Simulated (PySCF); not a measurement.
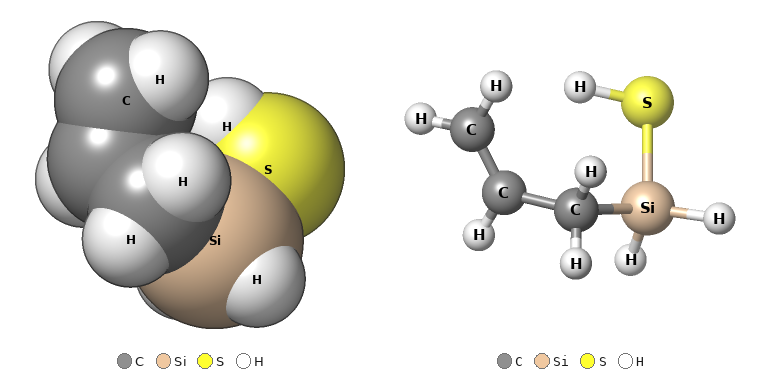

Two views of one molecule.

The geometry was computed by an optimisation with GFN2-xTB. No frequency run is at hand to confirm it as a minimum.

Count the atoms of each element.

C₃H₈SSi, 13 atoms: 3 carbon, 8 hydrogen, 1 sulfur and 1 silicon.

Name some functional groups or characteristic bonds that it holds.

Among them: alkene, Si–H bond.

Write the SMILES.

C=CC[SiH2]S

How many bonds of each kind are drawn?

5 C–H, 2 C–C, 2 Si–H, 1 C–Si, 1 S–Si, 1 S–H.

Describe its rings.

It has no ring.

More results for the same structure follow; atom numbers are the same in all pictures, views and colours differ.

Shape

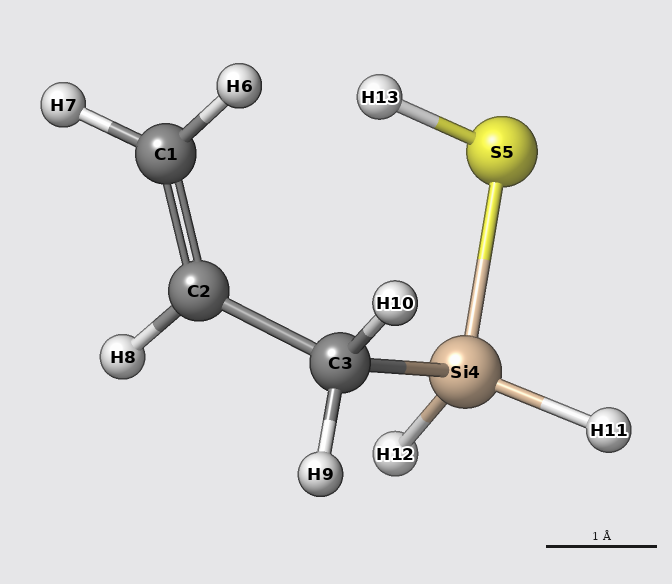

No frequency run is at hand to confirm it as a minimum.

Which atoms are bonded, and how long are the bonds?

```json
{"bond": "C1–C2", "length (Å)": "1.323", "order": "double"}
{"bond": "C1–H6", "length (Å)": "1.079", "order": "single"}
{"bond": "C1–H7", "length (Å)": "1.076", "order": "single"}
{"bond": "C2–C3", "length (Å)": "1.487", "order": "single"}
{"bond": "C2–H8", "length (Å)": "1.082", "order": "single"}
{"bond": "C3–Si4", "length (Å)": "1.912", "order": "single"}
{"bond": "C3–H9", "length (Å)": "1.089", "order": "single"}
{"bond": "C3–H10", "length (Å)": "1.091", "order": "single"}
{"bond": "Si4–S5", "length (Å)": "2.147", "order": "single"}
{"bond": "Si4–H11", "length (Å)": "1.455", "order": "single"}
{"bond": "Si4–H12", "length (Å)": "1.460", "order": "single"}
{"bond": "S5–H13", "length (Å)": "1.327", "order": "single"}
```

Core levels

No frequency run is at hand to confirm it as a minimum. Method: delta-SCF UKS SCAN, pcX-2 on the ionised atom, pcseg-1 elsewhere, spin-free X2C (PySCF 2.14.0).

Give the core-electron binding energies (to vacuum; p and d levels without spin–orbit splitting) of C1 1s, C2 1s, C3 1s, Si4 1s, Si4 2p, S5 1s, S5 2p.

```csv
atom,level,binding energy (eV)
C1,1s,290.1
C2,1s,290.8
C3,1s,290.6
Si4,1s,1846.8
Si4,2p,107.2
S5,1s,2476.7
S5,2p,169.3
```

Dipole moment

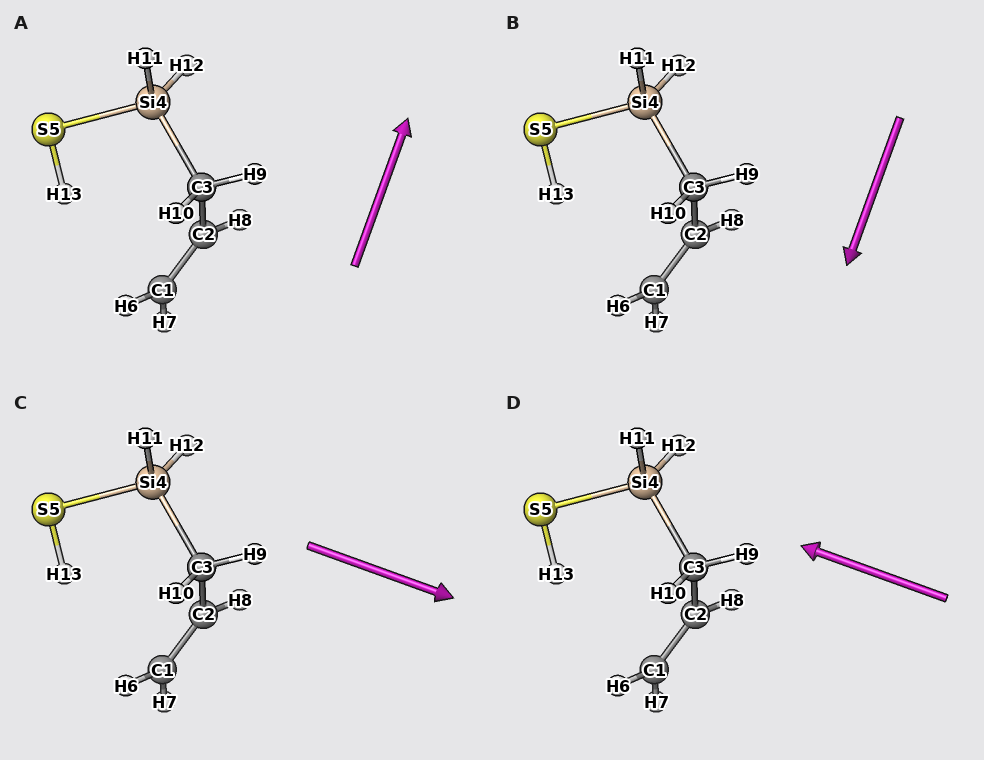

The same molecule four times, each with an arrow. No frequency run is at hand to confirm it as a minimum. Level of theory: CAM-B3LYP/def2-SVPD, gas phase (PySCF 2.14.0).

Which arrow points along the dipole moment, from the negative to the positive end?

C. The dipole moment is 2.02 D; it points from the side of S5 to the side of H9 (the outermost atoms at the two ends).

Excitation

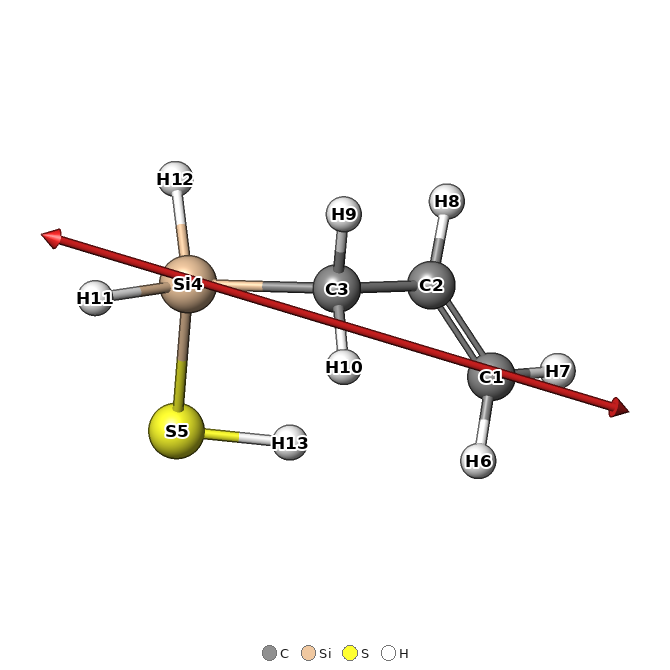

The double arrow shows the direction of the transition dipole to excited singlet state 3 (its length means nothing). No frequency run is at hand to confirm it as a minimum. Level of theory: TDDFT CAM-B3LYP/def2-SVPD, vertical, gas phase, core orbitals frozen in the response (PySCF 2.14.0).

Give its energy, strength and character.

6.61 eV (187 nm), oscillator strength 0.085, of mixed character, with the largest part HOMO → LUMO (weight 0.46); transition dipole 1.84 D.

Polarisability

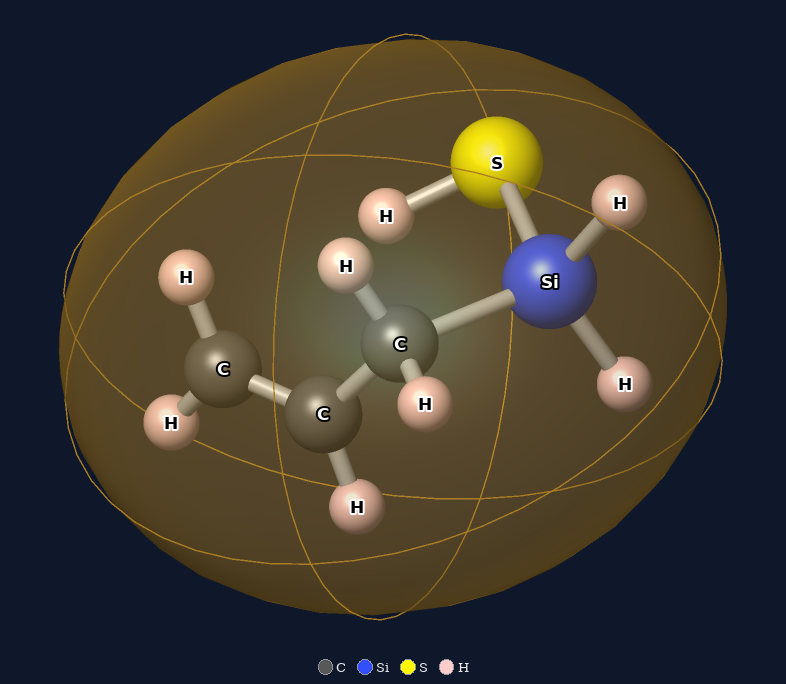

The ellipsoid shows the static dipole polarisability: its half-axes are proportional to the principal values. No frequency run is at hand to confirm it as a minimum. Level of theory: CAM-B3LYP/def2-SVPD (PySCF 2.14.0).

How large and how anisotropic is the polarisability?

Principal values 70.3, 85.8, 94.9 bohr³; mean 83.6 bohr³ (12.40 Å³); anisotropy 21.6 bohr³, so the longest axis is 1.35 times the shortest.

The geometry is semi-empirical. Around Si such bond lengths and angles can be off by a tenth of an ångström or more and by several degrees, and values that hang on the shape move with them.

Of two timed runs behind this (inputs of 13 atoms), the shorter took 37 s of wall time and the longer 2.6 min, on one thread of Intel Xeon at 2.7 GHz. For example: TDDFT CAM-B3LYP/def2-SVPD, 37 s. The hosts were shared with other jobs.
